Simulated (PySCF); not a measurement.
# C₃H₉F₂PSi: runs on many settings

Which settings matter for C₃H₉F₂PSi (`C[Si](C)(C)P(F)F`), and how do bad ones show?

Computed with PySCF 2.14.0, with density-fitted response routines of our own, on a single molecule, in the gas phase or a continuum. Atoms count from 0, in the outputs and in this text.

## 1. The starting structure

16 atoms, charge 0, multiplicity 1; geometry from: GFN2-xTB.

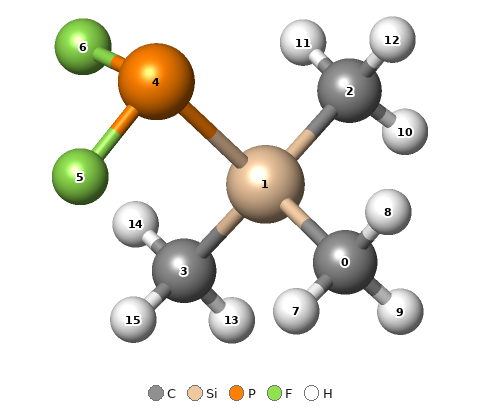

The starting geometry (carbon grey, silicon light orange, phosphorus orange, fluorine green, hydrogen white), atoms numbered.

## 2. Indirect couplings: HSE06/pcSseg-1

The job: settings as JSON, then the geometry in Å.

```
{"job": {"kind": "j", "xc": "HSE06", "basis": "pcSseg-1", "grid": 3}, "charge": 0, "multiplicity": 1}
C     -1.262691    -1.451828    -0.377376
Si    -0.027142    -0.075402     0.086445
C      1.452472    -0.763802     1.072271
C      0.527697     0.936667    -1.434490
P     -1.164852     1.320857     1.555615
F     -2.112854     1.994622     0.403524
F     -0.052759     2.520950     1.498949
H     -2.139180    -1.043978    -0.872255
H     -1.603045    -1.988798     0.503415
H     -0.808706    -2.173372    -1.048951
H      2.034043    -1.455061     0.471232
H      2.115727     0.032786     1.395768
H      1.121801    -1.295875     1.959490
H      1.066321     0.325427    -2.152878
H      1.176935     1.754513    -1.133598
H     -0.331364     1.371238    -1.938570
```

Method: HSE06/pcSseg-1 indirect spin-spin coupling, non-relativistic, gas phase.

Command:

```console
$ OMP_NUM_THREADS=1 python probes_run.py task.json out
```

One launch serves the whole session: the jobs run in the order shown.

The program printed:

```text
coarse grid: 14264 points
cycle   1  E = -949.5621618690  dE =  3.660e-01  |g| = 8.457e-01  |ddm| = 3.528e+00
cycle   2  E = -949.3787913155  dE =  1.834e-01  |g| = 1.328e+00  |ddm| = 1.514e+00
cycle   3  E = -949.6995588262  dE = -3.208e-01  |g| = 1.389e-01  |ddm| = 9.847e-01
cycle   4  E = -949.7032697032  dE = -3.711e-03  |g| = 3.608e-02  |ddm| = 1.351e-01
cycle   5  E = -949.7035544454  dE = -2.847e-04  |g| = 7.401e-03  |ddm| = 4.397e-02
cycle   6  E = -949.7035718444  dE = -1.740e-05  |g| = 1.713e-03  |ddm| = 1.409e-02
cycle   7  E = -949.7035724848  dE = -6.404e-07  |g| = 3.449e-04  |ddm| = 2.555e-03
final grid: 197512 points
cycle   8  E = -949.7648781931  dE = -3.417e-05  |g| = 1.252e-02  |ddm| = 2.635e-02
cycle   9  E = -949.7648467129  dE =  3.148e-05  |g| = 1.858e-02  |ddm| = 2.000e-02
cycle  10  E = -949.7649032761  dE = -5.656e-05  |g| = 1.514e-03  |ddm| = 1.284e-02
cycle  11  E = -949.7649036739  dE = -3.978e-07  |g| = 3.534e-04  |ddm| = 1.408e-03
cycle  12  E = -949.7649036957  dE = -2.174e-08  |g| = 4.729e-05  |ddm| = 3.361e-04
cycle  13  E = -949.7649036961  dE = -4.402e-10  |g| = 2.410e-05  |ddm| = 8.464e-05
converged SCF energy = -949.7649036961

Indirect spin-spin couplings (Hz)
  i      j    bonds     total        FC       PSO       DSO        SD
  0 C    1 Si   1    -54.168   -54.720     2.035    -0.105    -1.378
  0 C    2 C    2      1.967     2.101    -0.121    -0.013         -
  0 C    3 C    2      2.744     2.882    -0.126    -0.012         -
  0 C    4 P    2      9.553     9.868     0.014     0.029    -0.358
  0 C    5 F    3      0.040    -0.184     0.290     0.043    -0.109
  0 C    6 F    3      6.302     6.483    -0.358    -0.290     0.466
  0 C    7 H    1    135.211   132.746     1.761     0.704         -
  0 C    8 H    1    133.409   130.875     1.837     0.698         -
  0 C    9 H    1    134.229   131.721     1.825     0.683         -
  0 C   10 H    3      0.393     0.428    -0.011    -0.024         -
  0 C   11 H    3      5.048     5.221     0.193    -0.366         -
  0 C   12 H    3      0.054     0.059    -0.019     0.014         -
  0 C   13 H    3      0.073     0.102    -0.005    -0.025         -
  0 C   14 H    3      4.737     4.907     0.192    -0.362         -
  0 C   15 H    3     -0.023    -0.014    -0.029     0.020         -
  1 Si   2 C    1    -54.218   -54.771     2.036    -0.105    -1.377
  1 Si   3 C    1    -57.298   -58.265     2.367    -0.109    -1.291
  1 Si   4 P    1      2.409    13.593     4.361    -0.154   -15.391
  1 Si   5 F    2    -30.608   -30.295     2.586    -0.074    -2.824
  1 Si   6 F    2    -30.496   -30.209     2.604    -0.074    -2.818
  1 Si   7 H    2      5.876     5.794     0.233     0.017    -0.167
  1 Si   8 H    2      5.487     5.363     0.249     0.024    -0.149
  1 Si   9 H    2      6.454     6.432     0.181     0.032    -0.191
  1 Si  10 H    2      6.458     6.436     0.181     0.033    -0.192
  1 Si  11 H    2      5.847     5.764     0.233     0.017    -0.167
  1 Si  12 H    2      5.478     5.354     0.249     0.024    -0.149
  1 Si  13 H    2      5.533     5.474     0.197     0.033    -0.171
  1 Si  14 H    2      6.746     6.661     0.277    -0.000    -0.192
  1 Si  15 H    2      6.743     6.657     0.277    -0.000    -0.191
  2 C    3 C    2      2.741     2.878    -0.126    -0.012         -
  2 C    4 P    2      9.614     9.927     0.014     0.030    -0.356
  2 C    5 F    3      6.329     6.511    -0.363    -0.290     0.470
  2 C    6 F    3      0.027    -0.196     0.294     0.041    -0.112
  2 C    7 H    3      5.044     5.216     0.193    -0.366         -
  2 C    8 H    3      0.068     0.072    -0.020     0.015         -
  2 C    9 H    3      0.385     0.420    -0.010    -0.024         -
  2 C   10 H    1    134.168   131.657     1.827     0.684         -
  2 C   11 H    1    135.144   132.677     1.763     0.704         -
  2 C   12 H    1    133.382   130.846     1.838     0.698         -
  2 C   13 H    3      0.073     0.102    -0.005    -0.025         -
  2 C   14 H    3     -0.027    -0.018    -0.029     0.020         -
  2 C   15 H    3      4.739     4.910     0.192    -0.363         -
  3 C    4 P    2      3.967     3.852     0.420    -0.010    -0.296
  3 C    5 F    3      3.356     3.547    -0.413     0.123     0.099
  3 C    6 F    3      3.418     3.608    -0.416     0.124     0.102
  3 C    7 H    3     -0.037    -0.024    -0.028     0.016         -
  3 C    8 H    3      4.758     4.930     0.192    -0.365         -
  3 C    9 H    3      0.057     0.083    -0.013    -0.013         -
  3 C   10 H    3      0.048     0.074    -0.012    -0.014         -
  3 C   11 H    3     -0.028    -0.016    -0.028     0.016         -
  3 C   12 H    3      4.758     4.931     0.192    -0.365         -
  3 C   13 H    1    135.549   133.052     1.802     0.695         -
  3 C   14 H    1    136.039   133.628     1.682     0.730         -
  3 C   15 H    1    136.022   133.610     1.682     0.730         -
  4 P    5 F    1   -882.958  -840.927  -121.118     0.846    78.241
  4 P    6 F    1   -883.006  -841.104  -121.074     0.845    78.327
  4 P    7 H    3     -0.697    -0.686     0.039     0.114    -0.164
  4 P    8 H    3      0.244     0.631    -0.462     0.206    -0.131
  4 P    9 H    3     12.771    12.747     0.327    -0.417     0.116
  4 P   10 H    3     12.861    12.838     0.325    -0.417     0.116
  4 P   11 H    3     -0.664    -0.650     0.037     0.113    -0.164
  4 P   12 H    3      0.260     0.649    -0.466     0.207    -0.131
  4 P   13 H    3      5.206     5.024     0.485    -0.490     0.186
  4 P   14 H    3     -0.683    -0.138     0.012    -0.038    -0.520
  4 P   15 H    3     -0.683    -0.137     0.013    -0.038    -0.520
  5 F    6 F    2    504.763    51.672   294.103    -0.144   159.132
  5 F    7 H    4      0.810     0.095    -0.250     0.963     0.002
  5 F    8 H    4      0.920     0.243     1.042    -0.299    -0.067
  5 F    9 H    4      0.322     0.355     0.856    -0.806    -0.083
  5 F   10 H    4      3.389     4.105     0.427    -1.201     0.058
  5 F   11 H    4     -1.950    -0.735     0.062    -1.021    -0.257
  5 F   12 H    4     -1.978    -0.924     0.137    -1.096    -0.095
  5 F   13 H    4      1.900     2.318     0.409    -0.793    -0.035
  5 F   14 H    4     -0.359    -0.160    -0.211     0.090    -0.078
  5 F   15 H    4      0.195     0.274    -1.617     1.339     0.199
  6 F    7 H    4     -1.947    -0.735     0.064    -1.018    -0.258
  6 F    8 H    4     -1.979    -0.925     0.138    -1.097    -0.094
  6 F    9 H    4      3.373     4.089     0.428    -1.200     0.057
  6 F   10 H    4      0.311     0.345     0.859    -0.809    -0.084
  6 F   11 H    4      0.794     0.076    -0.240     0.955     0.003
  6 F   12 H    4      0.914     0.239     1.044    -0.301    -0.068
  6 F   13 H    4      1.923     2.340     0.408    -0.792    -0.034
  6 F   14 H    4      0.213     0.292    -1.622     1.342     0.200
  6 F   15 H    4     -0.367    -0.168    -0.218     0.095    -0.076
  7 H    8 H    2    -14.342   -14.620     2.563    -2.286         -
  7 H    9 H    2    -14.499   -14.740     2.605    -2.364         -
  7 H   10 H    4     -0.627    -0.289     0.894    -1.231         -
  7 H   11 H    4      1.273     1.784     1.063    -1.574         -
  7 H   12 H    4     -0.531    -0.220     0.841    -1.151         -
  7 H   14 H    4     -0.533    -0.215     0.832    -1.150         -
  7 H   15 H    4      0.207    -0.027    -0.691     0.925         -
  8 H    9 H    2    -14.416   -14.660     2.625    -2.380         -
  8 H   11 H    4     -0.523    -0.213     0.842    -1.152         -
  8 H   12 H    4      0.216    -0.022    -0.670     0.908         -
  8 H   13 H    4     -0.621    -0.284     0.889    -1.226         -
  8 H   14 H    4      1.198     1.711     1.059    -1.572         -
  8 H   15 H    4     -0.552    -0.232     0.840    -1.160         -
  9 H   11 H    4     -0.626    -0.288     0.893    -1.231         -
  9 H   14 H    4     -0.572    -0.238     0.874    -1.208         -
 10 H   11 H    2    -14.518   -14.759     2.606    -2.365         -
 10 H   12 H    2    -14.436   -14.681     2.624    -2.379         -
 10 H   15 H    4     -0.574    -0.239     0.874    -1.208         -
 11 H   12 H    2    -14.349   -14.627     2.564    -2.286         -
 11 H   14 H    4      0.208    -0.026    -0.690     0.923         -
 11 H   15 H    4     -0.528    -0.210     0.833    -1.151         -
 12 H   13 H    4     -0.619    -0.282     0.890    -1.227         -
 12 H   14 H    4     -0.554    -0.234     0.839    -1.160         -
 12 H   15 H    4      1.200     1.713     1.059    -1.572         -
 13 H   14 H    2    -14.105   -14.350     2.571    -2.326         -
 13 H   15 H    2    -14.108   -14.353     2.570    -2.325         -
 14 H   15 H    2    -14.753   -15.054     2.418    -2.117         -
```

Wall time 74 s (1 thread of Arm Neoverse V1, shared host); peak memory 0.94 GiB.

The basis is not made for couplings: without tight functions at the nuclei these values are rough.

Couplings of 1 Hz or more over one to four bonds, nine at most for each number, with means over like pairs (isotopes 13C, 19F, 1H, 31P, 29Si):

```tsv
pair	bonds	J (Hz)	Fermi contact (Hz)
P4–F5	1	-883.0	-841.0
C0–H7	1	134.8	132.3
C0–Si1	1	-55.2	-55.9
Si1–P4	1	2.4	13.6
F5–F6	2	504.8	51.7
Si1–F5	2	-30.6	-30.3
H7–H8	2	-14.4	-14.6
C0–P4	2	7.7	7.9
Si1–H7	2	6.1	6.0
C0–C2	2	2.5	2.6
C0–F5	3	3.2	3.3
P4–H7	3	3.2	3.4
C0–H10	3	1.7	1.7
```

Means hide unlike values in this fixed geometry: C0–P4 from 4.0 to 9.6 Hz; C0–F5 from 0.0 to 6.3 Hz; P4–H7 from -0.7 to 12.9 Hz. They hold only if the pairs exchange fast.

The spin-dipole term was solved for some atoms only; pairs without it lack that part.

## 3. Indirect couplings: WP04/6-31++G** in acetone

Settings changed since step 2:

```diff
@@ -1,2 +1,2 @@
-{"job": {"kind": "j", "xc": "HSE06", "basis": "pcSseg-1", "grid": 3}, "charge": 0, "multiplicity": 1}
+{"job": {"kind": "j", "xc": "WP04", "basis": "6-31++G**", "solvent": "acetone", "scf": {"guess": "huckel"}, "grid": 1}, "charge": 0, "multiplicity": 1}
 C     -1.262691    -1.451828    -0.377376
```

Method: WP04/6-31++G** indirect spin-spin coupling, non-relativistic, IEF-PCM acetone.

The program printed:

```text
final grid: 61216 points
cycle   1  E = -960.4338250917  dE =  8.414e-01  |g| = 3.720e+00  |ddm| = 8.460e+00
cycle   2  E = -954.4522050845  dE =  5.982e+00  |g| = 5.048e+00  |ddm| = 2.647e+01
cycle   3  E = -963.2206919739  dE = -8.768e+00  |g| = 1.062e+00  |ddm| = 2.824e+01
cycle   4  E = -963.5879675038  dE = -3.673e-01  |g| = 5.151e-01  |ddm| = 4.232e+00
cycle   5  E = -963.6520322238  dE = -6.406e-02  |g| = 1.722e-01  |ddm| = 1.271e+00
cycle   6  E = -963.6576935927  dE = -5.661e-03  |g| = 4.752e-02  |ddm| = 3.895e-01
cycle   7  E = -963.6581505917  dE = -4.570e-04  |g| = 1.167e-02  |ddm| = 8.662e-02
cycle   8  E = -963.6581940601  dE = -4.347e-05  |g| = 9.407e-04  |ddm| = 2.914e-02
cycle   9  E = -963.6581942706  dE = -2.105e-07  |g| = 2.270e-04  |ddm| = 4.633e-03
cycle  10  E = -963.6581942782  dE = -7.658e-09  |g| = 1.573e-04  |ddm| = 8.162e-04
cycle  11  E = -963.6581942850  dE = -6.789e-09  |g| = 3.257e-05  |ddm| = 2.466e-04
cycle  12  E = -963.6581942853  dE = -2.356e-10  |g| = 5.611e-06  |ddm| = 4.940e-05
converged SCF energy = -963.6581942853

Indirect spin-spin couplings (Hz)
  i      j    bonds     total        FC       PSO       DSO        SD
  0 C    1 Si   1    -50.898   -51.333     1.754    -0.105    -1.214
  0 C    2 C    2      1.899     1.992    -0.081    -0.012         -
  0 C    3 C    2      2.651     2.752    -0.089    -0.011         -
  0 C    4 P    2      7.449     7.694     0.100     0.030    -0.375
  0 C    5 F    3      0.549     0.380     0.203     0.047    -0.080
  0 C    6 F    3      4.646     4.839    -0.291    -0.285     0.384
  0 C    7 H    1    146.614   144.556     1.374     0.685         -
  0 C    8 H    1    145.739   143.671     1.392     0.676         -
  0 C    9 H    1    146.095   144.055     1.378     0.662         -
  0 C   10 H    3      0.165     0.179     0.009    -0.023         -
  0 C   11 H    3      4.324     4.539     0.153    -0.368         -
  0 C   12 H    3      0.007    -0.010     0.002     0.015         -
  0 C   13 H    3     -0.066    -0.055     0.013    -0.024         -
  0 C   14 H    3      4.083     4.296     0.151    -0.365         -
  0 C   15 H    3     -0.075    -0.090    -0.006     0.021         -
  1 Si   2 C    1    -50.913   -51.348     1.753    -0.105    -1.213
  1 Si   3 C    1    -52.313   -53.025     1.971    -0.109    -1.150
  1 Si   4 P    1     28.227    36.495     4.174    -0.154   -12.287
  1 Si   5 F    2    -14.673   -14.606     1.815    -0.080    -1.802
  1 Si   6 F    2    -14.544   -14.501     1.832    -0.080    -1.794
  1 Si   7 H    2      5.873     5.791     0.220     0.021    -0.159
  1 Si   8 H    2      5.473     5.357     0.234     0.028    -0.146
  1 Si   9 H    2      5.677     5.612     0.196     0.036    -0.167
  1 Si  10 H    2      5.694     5.629     0.196     0.037    -0.167
  1 Si  11 H    2      5.815     5.731     0.221     0.022    -0.158
  1 Si  12 H    2      5.475     5.359     0.234     0.028    -0.146
  1 Si  13 H    2      4.645     4.556     0.200     0.038    -0.149
  1 Si  14 H    2      6.595     6.526     0.241     0.004    -0.176
  1 Si  15 H    2      6.584     6.515     0.241     0.004    -0.176
  2 C    3 C    2      2.650     2.750    -0.089    -0.011         -
  2 C    4 P    2      7.477     7.720     0.101     0.030    -0.373
  2 C    5 F    3      4.677     4.870    -0.294    -0.286     0.387
  2 C    6 F    3      0.515     0.348     0.205     0.045    -0.083
  2 C    7 H    3      4.313     4.528     0.153    -0.368         -
  2 C    8 H    3      0.027     0.009     0.002     0.016         -
  2 C    9 H    3      0.159     0.173     0.010    -0.024         -
  2 C   10 H    1    146.090   144.050     1.378     0.662         -
  2 C   11 H    1    146.421   144.360     1.376     0.685         -
  2 C   12 H    1    145.759   143.690     1.393     0.676         -
  2 C   13 H    3     -0.069    -0.057     0.013    -0.024         -
  2 C   14 H    3     -0.084    -0.099    -0.006     0.020         -
  2 C   15 H    3      4.085     4.299     0.151    -0.365         -
  3 C    4 P    2      1.661     1.845     0.209    -0.008    -0.386
  3 C    5 F    3      3.135     3.270    -0.303     0.126     0.042
  3 C    6 F    3      3.201     3.337    -0.307     0.127     0.044
  3 C    7 H    3     -0.108    -0.119    -0.006     0.016         -
  3 C    8 H    3      4.224     4.438     0.152    -0.367         -
  3 C    9 H    3     -0.067    -0.060     0.005    -0.012         -
  3 C   10 H    3     -0.080    -0.072     0.006    -0.013         -
  3 C   11 H    3     -0.094    -0.105    -0.006     0.017         -
  3 C   12 H    3      4.224     4.439     0.152    -0.367         -
  3 C   13 H    1    148.569   146.563     1.334     0.672         -
  3 C   14 H    1    146.512   144.472     1.327     0.713         -
  3 C   15 H    1    146.443   144.402     1.329     0.713         -
  4 P    5 F    1   -792.535  -765.346   -90.879     0.929    62.761
  4 P    6 F    1   -793.437  -766.317   -90.874     0.928    62.825
  4 P    7 H    3     -0.583    -0.645     0.111     0.115    -0.165
  4 P    8 H    3      0.643     0.639    -0.071     0.205    -0.130
  4 P    9 H    3     12.024    11.959     0.351    -0.422     0.136
  4 P   10 H    3     12.118    12.053     0.350    -0.421     0.136
  4 P   11 H    3     -0.533    -0.595     0.112     0.114    -0.165
  4 P   12 H    3      0.631     0.627    -0.073     0.206    -0.130
  4 P   13 H    3      4.073     4.094     0.242    -0.492     0.228
  4 P   14 H    3     -0.921    -0.039    -0.369    -0.033    -0.480
  4 P   15 H    3     -0.920    -0.037    -0.369    -0.033    -0.481
  5 F    6 F    2    325.965    37.060   185.382    -0.052   103.576
  5 F    7 H    4      1.025     0.381    -0.327     0.976    -0.005
  5 F    8 H    4      0.520     0.161     0.717    -0.287    -0.070
  5 F   10 H    4      2.622     3.550     0.226    -1.196     0.042
  5 F   11 H    4     -2.018    -0.745    -0.067    -1.007    -0.198
  5 F   12 H    4     -2.112    -0.897    -0.065    -1.083    -0.066
  5 F   13 H    4      1.840     2.374     0.282    -0.799    -0.017
  5 F   14 H    4     -0.368    -0.186    -0.216     0.097    -0.063
  5 F   15 H    4      1.003     0.804    -1.307     1.342     0.164
  6 F    7 H    4     -2.012    -0.744    -0.064    -1.005    -0.199
  6 F    8 H    4     -2.108    -0.894    -0.064    -1.084    -0.065
  6 F    9 H    4      2.604     3.532     0.227    -1.196     0.041
  6 F   11 H    4      0.991     0.348    -0.321     0.967    -0.004
  6 F   12 H    4      0.508     0.152     0.717    -0.290    -0.071
  6 F   13 H    4      1.859     2.393     0.281    -0.799    -0.016
  6 F   14 H    4      1.073     0.875    -1.311     1.345     0.163
  6 F   15 H    4     -0.373    -0.192    -0.220     0.102    -0.063
  7 H    8 H    2    -18.753   -18.633     2.243    -2.363         -
  7 H    9 H    2    -18.845   -18.683     2.279    -2.442         -
  7 H   10 H    4     -0.818    -0.285     0.710    -1.243         -
  7 H   11 H    4      1.022     1.792     0.816    -1.586         -
  7 H   12 H    4     -0.721    -0.230     0.671    -1.161         -
  7 H   14 H    4     -0.730    -0.232     0.662    -1.161         -
  7 H   15 H    4      0.425     0.034    -0.543     0.934         -
  8 H    9 H    2    -18.843   -18.681     2.299    -2.462         -
  8 H   11 H    4     -0.708    -0.217     0.672    -1.163         -
  8 H   12 H    4      0.443     0.048    -0.523     0.919         -
  8 H   13 H    4     -0.808    -0.277     0.707    -1.238         -
  8 H   14 H    4      0.930     1.702     0.813    -1.584         -
  8 H   15 H    4     -0.741    -0.238     0.669    -1.171         -
  9 H   10 H    4      0.230    -0.022    -0.375     0.627         -
  9 H   11 H    4     -0.816    -0.284     0.710    -1.242         -
  9 H   13 H    4      0.221    -0.033    -0.380     0.633         -
  9 H   14 H    4     -0.770    -0.243     0.691    -1.219         -
 10 H   11 H    2    -18.882   -18.720     2.280    -2.442         -
 10 H   12 H    2    -18.863   -18.702     2.299    -2.460         -
 10 H   13 H    4      0.212    -0.040    -0.378     0.630         -
 10 H   15 H    4     -0.775    -0.246     0.691    -1.220         -
 11 H   12 H    2    -18.759   -18.640     2.244    -2.364         -
 11 H   14 H    4      0.427     0.036    -0.542     0.933         -
 11 H   15 H    4     -0.722    -0.223     0.663    -1.162         -
 12 H   13 H    4     -0.807    -0.276     0.708    -1.239         -
 12 H   14 H    4     -0.746    -0.244     0.668    -1.171         -
 12 H   15 H    4      0.934     1.705     0.813    -1.584         -
 13 H   14 H    2    -18.541   -18.379     2.238    -2.400         -
 13 H   15 H    2    -18.529   -18.368     2.238    -2.399         -
 14 H   15 H    2    -18.988   -18.922     2.124    -2.190         -
```

Wall time 50 s (1 thread of Arm Neoverse V1, shared host); peak memory 1.1 GiB.

This basis has no tight s functions, so the Fermi-contact terms are rough.

This run: J(P4,F5) -793.0 Hz, J(F5,F6) 326.0 Hz, J(C0,H7) 146.5 Hz (means over like pairs).

(Continued in part 2 of 2.)
